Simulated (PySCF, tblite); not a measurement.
# 2-ethylthiophene: a rotation path, then NMR shifts on frames, part 2 of 2

tblite 0.8.0 and PySCF 2.14.0. Atoms count from 0.

## 5. Shielding tensors: image 4, PBE0/pcSseg-1

What the job is given:

```
{"job": {"kind": "nmr", "xc": "PBE0", "basis": "pcSseg-1", "pop": false}, "charge": 0, "multiplicity": 1}
C     -2.260600     0.527200    -0.302700
C     -1.308100    -0.644100    -0.101100
C      0.117600    -0.212300     0.027800
C      1.220400    -0.992600     0.196000
C      2.421500    -0.253000     0.289700
C      2.217500     1.083200     0.187000
S      0.556200     1.465700    -0.021400
H     -3.287700     0.178100    -0.368000
H     -2.015900     1.063200    -1.216500
H     -2.184100     1.221600     0.530500
H     -1.389300    -1.340900    -0.942200
H     -1.592800    -1.195900     0.801300
H      1.181500    -2.066900     0.250600
H      3.386800    -0.705300     0.430600
H      2.932500     1.879900     0.216500
```

With the program's defaults for keys left out, this is: GIAO PBE0/pcSseg-1 NMR shielding, non-relativistic, gas phase.

Output:

```text
coarse grid: 13104 points
cycle   1  E = -631.0779901007  dE =  1.122e+00  |g| = 3.925e-01  |ddm| = 3.752e+00
cycle   2  E = -631.0569847088  dE =  2.101e-02  |g| = 4.819e-01  |ddm| = 8.769e-01
cycle   3  E = -631.1179310940  dE = -6.095e-02  |g| = 9.067e-02  |ddm| = 5.812e-01
cycle   4  E = -631.1201728218  dE = -2.242e-03  |g| = 2.987e-02  |ddm| = 1.467e-01
cycle   5  E = -631.1203906703  dE = -2.178e-04  |g| = 7.383e-03  |ddm| = 3.363e-02
cycle   6  E = -631.1204029974  dE = -1.233e-05  |g| = 2.898e-03  |ddm| = 1.160e-02
cycle   7  E = -631.1204047705  dE = -1.773e-06  |g| = 7.847e-04  |ddm| = 2.890e-03
final grid: 121976 points
cycle   8  E = -631.1651577364  dE = -2.926e-05  |g| = 9.226e-03  |ddm| = 3.918e-02
cycle   9  E = -631.1651391021  dE =  1.863e-05  |g| = 1.232e-02  |ddm| = 2.136e-02
cycle  10  E = -631.1651792321  dE = -4.013e-05  |g| = 1.464e-03  |ddm| = 1.459e-02
cycle  11  E = -631.1651798455  dE = -6.134e-07  |g| = 2.866e-04  |ddm| = 2.024e-03
cycle  12  E = -631.1651798628  dE = -1.734e-08  |g| = 1.151e-04  |ddm| = 3.682e-04
cycle  13  E = -631.1651798658  dE = -2.936e-09  |g| = 3.423e-05  |ddm| = 1.192e-04
cycle  14  E = -631.1651798660  dE = -2.481e-10  |g| = 1.425e-05  |ddm| = 4.266e-05
converged SCF energy = -631.1651798660

GIAO shielding tensors (ppm)
atom      isotropic    diamagn.    paramagn.     s11        s22        s33       span
  0 C      171.544     247.806     -76.262    157.335    171.770    185.527     28.192
  1 C      161.129     243.339     -82.209    153.014    155.610    174.764     21.749
  2 C       28.649     264.048    -235.399    -46.552     20.559    111.940    158.493
  3 C       58.893     250.085    -191.192    -22.672     51.932    147.417    170.089
  4 C       54.827     254.008    -199.181    -29.113     44.633    148.961    178.075
  5 C       57.613     262.012    -204.399    -29.616     55.491    146.963    176.579
  6 S      281.677    1058.119    -776.442    134.237    303.394    407.400    273.162
  7 H       30.331      27.423       2.908     25.069     27.737     38.189     13.120
  8 H       30.214      29.896       0.317     25.801     29.443     35.398      9.597
  9 H       30.207      29.981       0.227     25.561     29.847     35.213      9.653
 10 H       28.621      29.634      -1.013     22.753     28.364     34.746     11.993
 11 H       28.633      29.619      -0.986     22.773     28.347     34.779     12.006
 12 H       24.664      32.367      -7.703     21.318     24.452     28.223      6.905
 13 H       24.539      30.192      -5.653     21.445     24.609     27.563      6.118
 14 H       24.784      31.118      -6.334     21.688     24.506     28.157      6.469
```

It took 17 s on 1 thread of Arm Neoverse V1, shared host; peak memory 0.78 GiB.

In short: δ C2 158.3, C4 132.1, C5 129.3, C3 128.0, H13 7.18, H12 7.05 ppm.

## 6. Nuclear shieldings: image 6, PBE0/pcSseg-1

What the job is given:

```
{"job": {"kind": "nmr", "xc": "PBE0", "basis": "pcSseg-1", "pop": false}, "charge": 0, "multiplicity": 1}
C     -2.227300     0.469200    -0.481500
C     -1.332800    -0.605900     0.128600
C      0.100700    -0.191800     0.173900
C      1.207800    -0.957600    -0.018100
C      2.419000    -0.239200     0.117600
C      2.216400     1.068200     0.409700
S      0.544900     1.448200     0.535800
H     -3.264400     0.144600    -0.490100
H     -1.922000     0.689500    -1.501400
H     -2.157000     1.383400     0.102600
H     -1.403900    -1.535200    -0.443000
H     -1.679200    -0.818600     1.146200
H      1.166700    -2.007100    -0.252800
H      3.389300    -0.686900    -0.001100
H      2.937400     1.847300     0.551600
```

Level: GIAO PBE0/pcSseg-1 NMR shielding, non-relativistic, gas phase.

Output:

```text
coarse grid: 13104 points
cycle   1  E = -631.0797736183  dE =  1.115e+00  |g| = 3.902e-01  |ddm| = 3.730e+00
cycle   2  E = -631.0595016280  dE =  2.027e-02  |g| = 4.775e-01  |ddm| = 8.729e-01
cycle   3  E = -631.1192805023  dE = -5.978e-02  |g| = 8.963e-02  |ddm| = 5.776e-01
cycle   4  E = -631.1214668917  dE = -2.186e-03  |g| = 3.030e-02  |ddm| = 1.465e-01
cycle   5  E = -631.1216925276  dE = -2.256e-04  |g| = 7.372e-03  |ddm| = 3.301e-02
cycle   6  E = -631.1217050833  dE = -1.256e-05  |g| = 2.619e-03  |ddm| = 1.102e-02
cycle   7  E = -631.1217065366  dE = -1.453e-06  |g| = 5.313e-04  |ddm| = 2.451e-03
final grid: 121976 points
cycle   8  E = -631.1664362108  dE = -2.939e-05  |g| = 9.099e-03  |ddm| = 3.542e-02
cycle   9  E = -631.1664171198  dE =  1.909e-05  |g| = 1.225e-02  |ddm| = 2.134e-02
cycle  10  E = -631.1664570639  dE = -3.994e-05  |g| = 1.509e-03  |ddm| = 1.494e-02
cycle  11  E = -631.1664577204  dE = -6.565e-07  |g| = 2.877e-04  |ddm| = 2.101e-03
cycle  12  E = -631.1664577384  dE = -1.804e-08  |g| = 1.056e-04  |ddm| = 3.374e-04
cycle  13  E = -631.1664577409  dE = -2.500e-09  |g| = 2.909e-05  |ddm| = 1.132e-04
cycle  14  E = -631.1664577411  dE = -2.137e-10  |g| = 9.843e-06  |ddm| = 4.205e-05
converged SCF energy = -631.1664577411

GIAO shielding tensors (ppm)
atom      isotropic    diamagn.    paramagn.     s11        s22        s33       span
  0 C      168.049     247.293     -79.244    152.510    168.298    183.340     30.830
  1 C      158.777     243.122     -84.345    147.783    155.291    173.256     25.474
  2 C       27.740     264.729    -236.989    -46.468     12.884    116.805    163.273
  3 C       58.933     249.908    -190.976    -20.525     54.304    143.019    163.544
  4 C       56.335     253.997    -197.662    -26.819     45.540    150.285    177.104
  5 C       56.138     261.984    -205.846    -35.484     58.215    145.684    181.169
  6 S      282.252    1058.092    -775.840    128.003    301.907    416.847    288.843
  7 H       30.346      27.666       2.680     25.390     27.543     38.107     12.717
  8 H       30.421      29.772       0.649     27.101     28.441     35.722      8.620
  9 H       30.204      30.022       0.182     24.647     30.903     35.061     10.414
 10 H       28.756      30.414      -1.657     22.888     28.815     34.566     11.678
 11 H       28.673      29.154      -0.481     24.399     26.967     34.654     10.254
 12 H       24.753      32.402      -7.649     21.692     24.496     28.071      6.379
 13 H       24.703      30.227      -5.524     21.701     24.683     27.725      6.024
 14 H       24.702      31.075      -6.374     21.724     24.665     27.716      5.992
```

It took 17 s on 1 thread of Arm Neoverse V1, shared host; peak memory 0.78 GiB.

This run: δ C2 159.2, C5 130.8, C4 130.6, C3 128.0, H14 7.02, H13 7.01 ppm.

## 7. Nuclear shieldings: image 8, PBE0/pcSseg-1

What the job is given:

```
{"job": {"kind": "nmr", "xc": "PBE0", "basis": "pcSseg-1", "pop": false}, "charge": 0, "multiplicity": 1}
C     -2.153600     0.339500    -0.632600
C     -1.359700    -0.530700     0.343400
C      0.084300    -0.163700     0.340100
C      1.128300    -0.835600    -0.212000
C      2.367700    -0.171600    -0.055700
C      2.247200     1.002100     0.610000
S      0.618200     1.321400     1.062600
H     -3.202100     0.052500    -0.627800
H     -1.765700     0.225600    -1.642500
H     -2.076600     1.386700    -0.348800
H     -1.455100    -1.581400     0.061200
H     -1.770000    -0.406800     1.348700
H      1.020600    -1.781000    -0.713800
H      3.301900    -0.557900    -0.422900
H      3.010200     1.709000     0.868000
```

Level: GIAO PBE0/pcSseg-1 NMR shielding, non-relativistic, gas phase.

Output:

```text
coarse grid: 13104 points
cycle   1  E = -631.0801271215  dE =  1.109e+00  |g| = 3.919e-01  |ddm| = 3.721e+00
cycle   2  E = -631.0588343751  dE =  2.129e-02  |g| = 4.827e-01  |ddm| = 8.729e-01
cycle   3  E = -631.1199686489  dE = -6.113e-02  |g| = 8.892e-02  |ddm| = 5.804e-01
cycle   4  E = -631.1221189747  dE = -2.150e-03  |g| = 3.063e-02  |ddm| = 1.447e-01
cycle   5  E = -631.1223494898  dE = -2.305e-04  |g| = 7.751e-03  |ddm| = 3.189e-02
cycle   6  E = -631.1223635212  dE = -1.403e-05  |g| = 2.546e-03  |ddm| = 1.087e-02
cycle   7  E = -631.1223649085  dE = -1.387e-06  |g| = 5.161e-04  |ddm| = 2.446e-03
final grid: 121976 points
cycle   8  E = -631.1672356454  dE = -2.616e-05  |g| = 9.360e-03  |ddm| = 3.376e-02
cycle   9  E = -631.1672134556  dE =  2.219e-05  |g| = 1.291e-02  |ddm| = 2.217e-02
cycle  10  E = -631.1672578028  dE = -4.435e-05  |g| = 1.663e-03  |ddm| = 1.546e-02
cycle  11  E = -631.1672585742  dE = -7.715e-07  |g| = 2.991e-04  |ddm| = 2.086e-03
cycle  12  E = -631.1672585940  dE = -1.977e-08  |g| = 1.184e-04  |ddm| = 3.936e-04
cycle  13  E = -631.1672585973  dE = -3.262e-09  |g| = 3.928e-05  |ddm| = 1.503e-04
cycle  14  E = -631.1672585976  dE = -3.422e-10  |g| = 1.721e-05  |ddm| = 5.079e-05
converged SCF energy = -631.1672585976

GIAO shielding tensors (ppm)
atom      isotropic    diamagn.    paramagn.     s11        s22        s33       span
  0 C      163.393     246.617     -83.224    148.602    156.340    185.236     36.635
  1 C      157.867     243.547     -85.680    143.869    156.987    172.746     28.876
  2 C       27.529     264.225    -236.695    -47.373      6.059    123.902    171.275
  3 C       59.137     250.282    -191.145    -18.574     55.114    140.870    159.445
  4 C       56.311     253.905    -197.594    -25.847     45.027    149.754    175.601
  5 C       54.571     261.934    -207.363    -36.136     57.926    141.923    178.059
  6 S      281.325    1057.840    -776.515    132.276    309.352    402.348    270.072
  7 H       30.344      27.921       2.423     26.013     26.915     38.105     12.092
  8 H       30.500      29.833       0.668     26.638     29.295     35.568      8.930
  9 H       30.419      29.717       0.702     25.389     30.754     35.115      9.727
 10 H       28.864      30.499      -1.635     23.727     28.389     34.477     10.750
 11 H       28.797      29.493      -0.696     24.267     27.876     34.248      9.981
 12 H       24.803      32.681      -7.878     21.830     24.430     28.149      6.319
 13 H       24.731      30.291      -5.560     21.750     24.708     27.734      5.984
 14 H       24.676      30.924      -6.248     21.781     24.658     27.588      5.808
```

It took 18 s on 1 thread of Arm Neoverse V1, shared host; peak memory 0.78 GiB.

This run: δ C2 159.4, C5 132.4, C4 130.6, C3 127.8, H14 7.04, H13 6.99 ppm.

## 8. Comparing the runs: NMR shifts

Shifts (ppm) of some atoms, chosen among heavy atoms and hydrogens apart, with basis size and wall time:

```
  frame     C5     C4    C1    C0    H8    H9   S6  functions  time
image 0  132.4  130.6  29.1  23.4  1.30  1.22  223        166  23 s
image 2  130.6  130.6  27.8  18.6  1.55  1.27  221        166  17 s
image 4  129.3  132.1  25.8  15.4  1.50  1.51  222        166  17 s
image 6  130.8  130.6  28.1  18.9  1.30  1.51  221        166  17 s
image 8  132.4  130.6  29.1  23.5  1.22  1.30  222        166  18 s
```

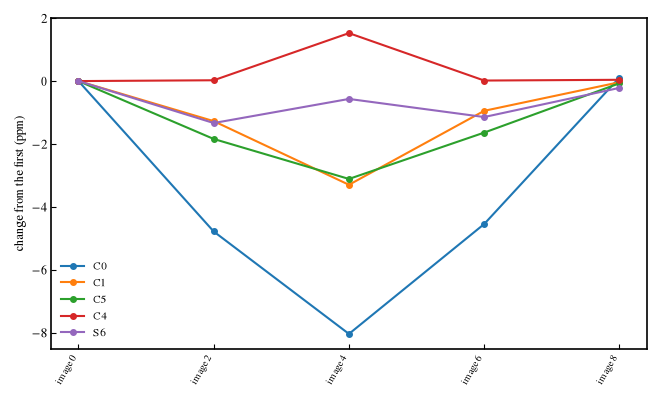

How five of the tabulated atoms move from run to run.

## 9. Outcome

What follows sums up all 2 parts.

| quantity | value |
| --- | --- |
| barrier | 0.035 eV (0.8 kcal/mol) at image 4 |
| end to end (GFN2-xTB) | 0.000 eV |
| 13C shifts against TMS (PBE0/pcSseg-1, image 0) | 159.4, 132.4, 130.6, 127.8, 29.1, 23.4 ppm |
| 1H shifts against TMS (PBE0/pcSseg-1, image 0) | 7.05, 6.98, 6.91, 2.94, 2.85, 1.38, 1.30, 1.22 ppm |
| 33S shifts against CS2 (PBE0/pcSseg-1, image 0) | 223 ppm |
| surface potential, least and greatest | -0.79 V and 0.90 V |
| range of the shift of C0 | 15.4 to 23.5 ppm |

In words: Along the band the dihedral turns by 144°, and the top (dihedral 1°) lies 0.8 kcal/mol above the start (GFN2-xTB, rough), so at room temperature this motion is fast. The top was not checked by a frequency run. Shifts at one fixed geometry are not the observed spectrum, which averages over the motion. In the first frame run (image 0): The widest tensor belongs to S6: span 271 ppm, with a paramagnetic part of -777 ppm. NICS(1)zz of -25 ppm above the planar ring from C2 marks a diatropic (aromatic) ring current. Across the 5 runs the shift of C0 moves most, between 15.4 (image 4) and 23.5 ppm (image 8).
